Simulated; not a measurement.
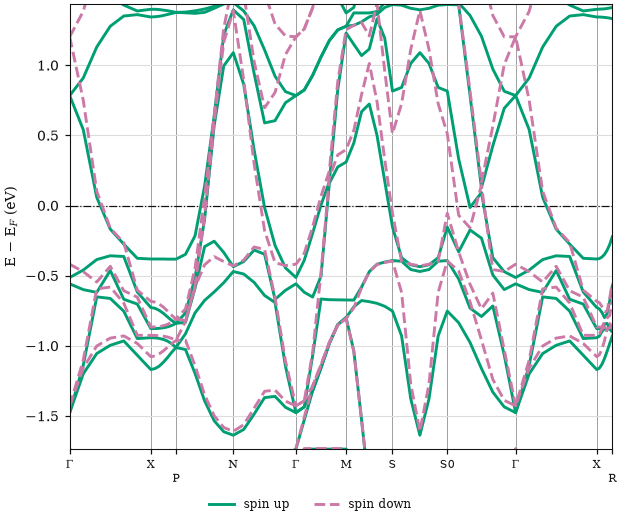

Band structure. Energies are counted from the Fermi level. The path runs straight from each named point to the next. The path has few k points, so lines between them are rough.

> What lattice type does the k path imply?

A body-centred tetragonal lattice: the path Γ–X–P–N–Γ–M–S–S0–Γ–X–R runs through the special points of its Brillouin zone.

System: CeSi₂Ni₂, space group I4/mmm, 5 atoms in the cell.

```cif
data_structure
_symmetry_space_group_name_H-M 'P 1'
_symmetry_Int_Tables_number 1
_cell_length_a 4.1240
_cell_length_b 4.1240
_cell_length_c 5.5426
_cell_angle_alpha 68.159
_cell_angle_beta 68.159
_cell_angle_gamma 90.000
_cell_volume 80.16
loop_
_atom_site_label
_atom_site_type_symbol
_atom_site_fract_x
_atom_site_fract_y
_atom_site_fract_z
_atom_site_occupancy
Ce1 Ce 0.00000 0.00000 0.00000 1
Si1 Si 0.37100 0.37100 0.25800 1
Si2 Si 0.62900 0.62900 0.74200 1
Ni1 Ni 0.75000 0.25000 0.50000 1
Ni2 Ni 0.25000 0.75000 0.50000 1
```

Method: DFT with PBE, PAW plane waves, U = 3.11 eV, J = 0.89 eV on Ce f; U = 7.69 eV, J = 0.93 eV on Ni d, spin-polarised, 6×6×6 k mesh, 420 eV cutoff, Fermi-Dirac smearing of 0.012 eV.

> Is there a gap at the Fermi level?

A metal: bands cross the Fermi level along this path.

> Which levels at P lie nearest to the Fermi level?

At P the nearest levels lie 0.38 eV below and 1.38 eV above the Fermi level.

The run may have settled in a state above the lowest, so this need not be the ground state. The structure was built from a prototype or by substitution, so it need not be a known phase.

The run behind this (5 atoms in its input) took 5.1 min of wall time on one thread (processor not recorded). The program was a development build.
